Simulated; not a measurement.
# Relaxation around Mg on the Ga site in GaN

Mg on the Ga site in GaN, a crystal with space group F4̄3m: charge state +1, in a supercell of 54 atoms whose total spin moment was set to 2 μB. The atoms were relaxed with r²SCAN.

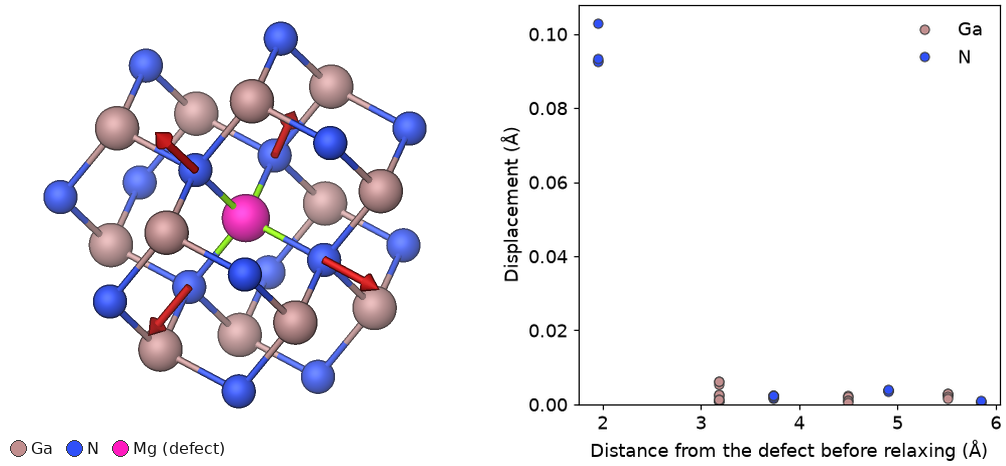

Left: the surroundings of the defect before relaxing, with arrows 15 times as long as the displacements. Right: how far each other atom moves.

The nearest neighbours of the Mg atom are four N. Their distance from it grows from 1.95 to 2.04 Å on average. The largest displacement of another atom is 0.10 Å; beyond 4.8 Å, half the shortest distance between a defect and its periodic image, no atom moves by more than 0.01 Å.

Run time: 14 min on 4 threads of Arm Neoverse V1, shared host (relaxation of atoms, r2SCAN, spin-polarised, MgGa26N27, 54 atoms, charge +1, k-mesh 2×2×2, cutoff 500 eV).
